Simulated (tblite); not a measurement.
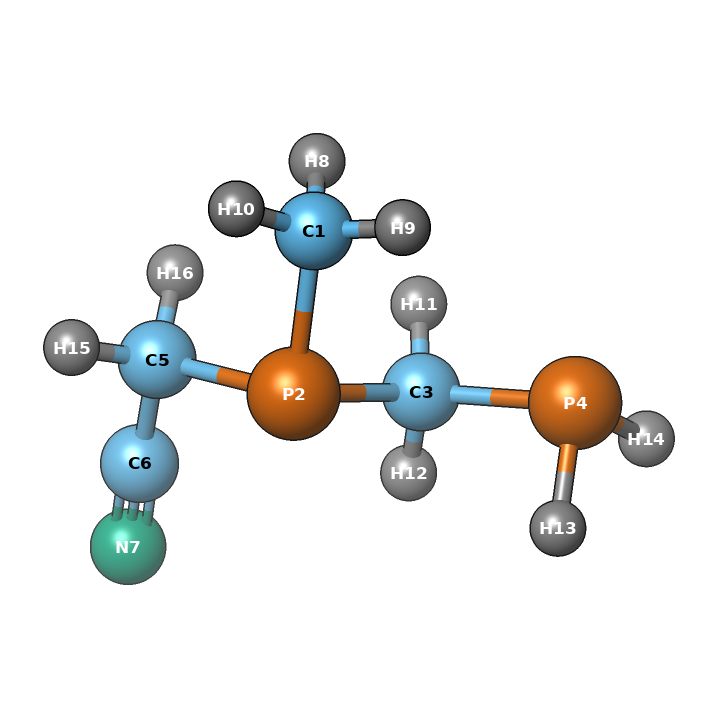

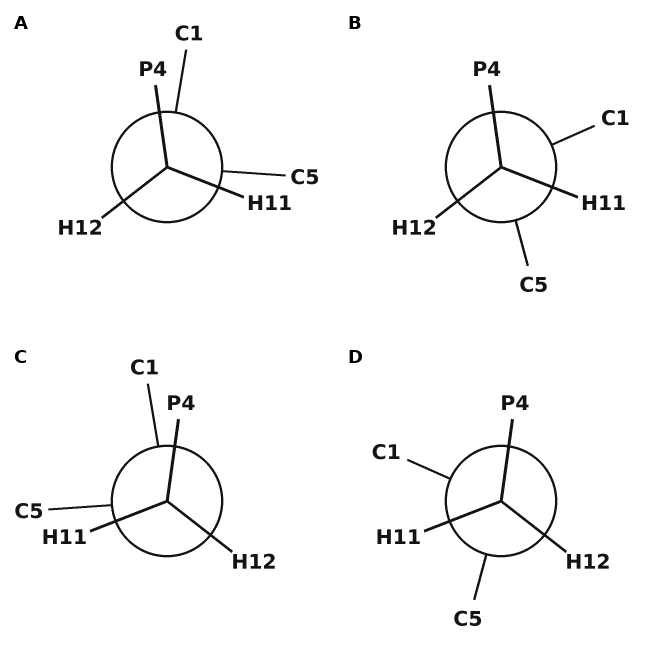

Distant atoms are faded towards the background colour. Bonds that would overlap in a projection are set slightly apart. The geometry was computed by an optimisation with GFN2-xTB. A GFN2-xTB frequency run at this geometry shows a minimum.

Question: Which Newman projection shows the view along C3–P2, with C3 in front?

Answer: B. The torsion angle P4–C3–P2–C1 is 74°, synclinal (gauche).

The GFN2-xTB harmonic vibrations run behind this (16 atoms in its input) took 0.54 s of wall time on one thread of Arm Neoverse V1, with a peak memory of 0.24 GiB. The host was shared with other jobs.
